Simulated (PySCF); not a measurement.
# C3H6ClO2Si (doublet): what the fields show

The calculation's input:

```
{"job": {"kind": "epr", "basis": "pcH-1"}, "charge": 0, "multiplicity": 2}
Cl    -2.744723     0.989397     0.101358
C     -1.147978     0.413058    -0.010385
C     -0.939820    -1.056196     0.030301
O      0.288466    -1.443273    -0.517596
Si     1.654034    -0.607470    -0.192840
O      1.189473     0.842031     0.397638
C     -0.052201     1.411027     0.112604
H     -1.730001    -1.560708    -0.542647
H     -1.000819    -1.436204     1.067972
H      2.304258    -0.541676    -1.492061
H      2.421397    -1.139998     0.921139
H     -0.275941     2.124914     0.922437
H      0.029470     2.005583    -0.815646
```

Run with:

```sh
OMP_NUM_THREADS=1 python probes_run.py task.json out
```

Geometry: GFN2-xTB.

These are results of PySCF 2.14.0, density-fitted response routines, UKS B3LYP, pcH-1 on C Cl H O Si, non-relativistic, mean-field spin-orbit, GIAO, not measurements.

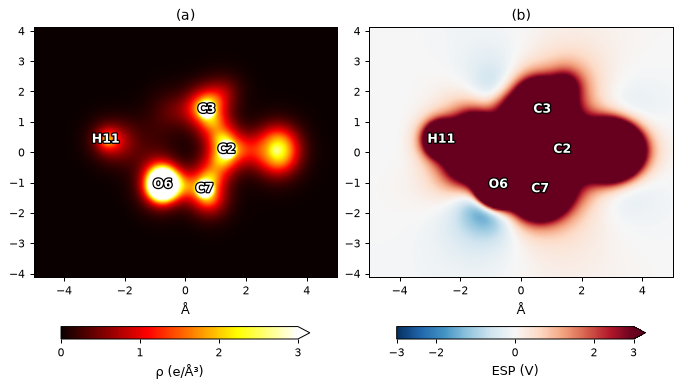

Figure 1. (a) total electron density; (b) electrostatic potential on the plane of atoms C2, C7 and O6.

Question: What does the map show?

Answer: The section cuts through C, O and H sites. C–O (1.40 Å): ρ at the midpoint is about 2.1 e/Å³, with its minimum of 1.8 e/Å³ about 0.5 Å from C. C–C (1.48 Å): ρ at the midpoint is about 1.8 e/Å³. In this plane, outside the dense part of the molecule, the potential is most negative (−1.4 V) near O6.

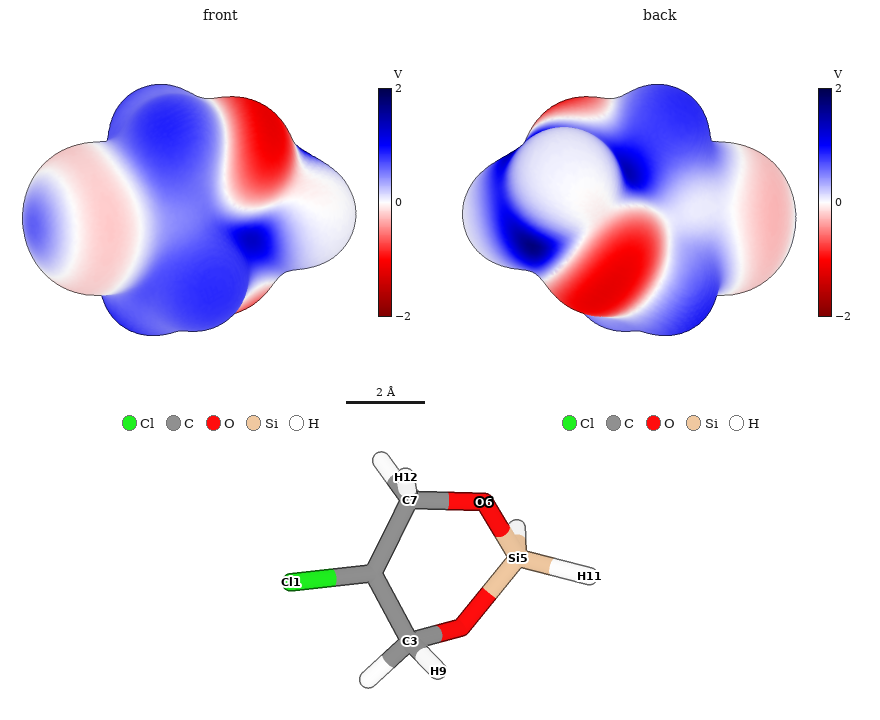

Figure 2. The molecular electrostatic potential painted on the density surface at 0.002 e/bohr³, seen from the front and from behind; red is negative and blue positive. The bare structure is drawn below in the same view.

Question: Which sites attract a positive test charge, and which a negative one?

Answer: A positive charge is drawn to the negative regions and a negative charge to the positive ones. The most negative region (about −1.2 V) lies over O4 and O6, the most positive (about +1.6 V) over Si5. Cl1 shows a σ-hole: about +0.6 V at the tip opposite its bond, against about −0.1 V on its flanks.

Time and hardware: the PySCF run behind this (13 atoms in its input) took 74 s of wall time on one thread of Arm Neoverse V1, with a peak memory of 0.9 GiB. The host was shared, so the time is rough.
